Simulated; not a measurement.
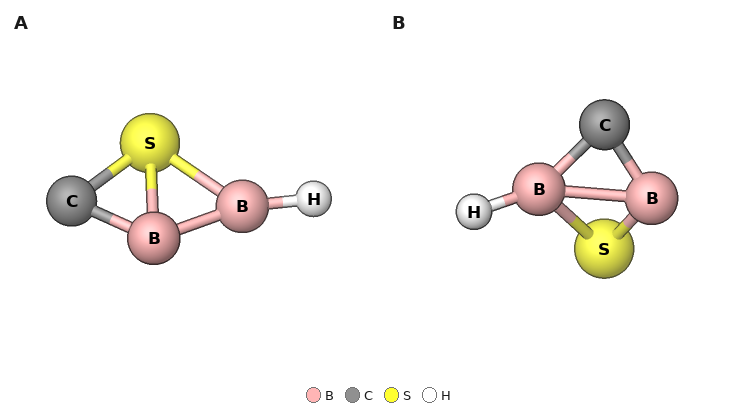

2 stationary structures of one formula. Charge +1, singlet. Geometries: PBE0-D4/def2-TZVP. Electronic energies: RHF-CCSD(T) (frozen core)/def2-TZVPP, without zero-point energy. No frequency run is at hand to confirm each as a minimum.

Which is lowest in energy, and by how much?

Answer. B is lowest (C1); A lies 0.381 eV above it (Cs).

Run times: of two timed runs behind this (CCSD(T)/def2-TZVPP), the shorter took 12 s of wall time and the longer 15 s, on 2 threads of Arm Neoverse V2. Shared hosts; development build.
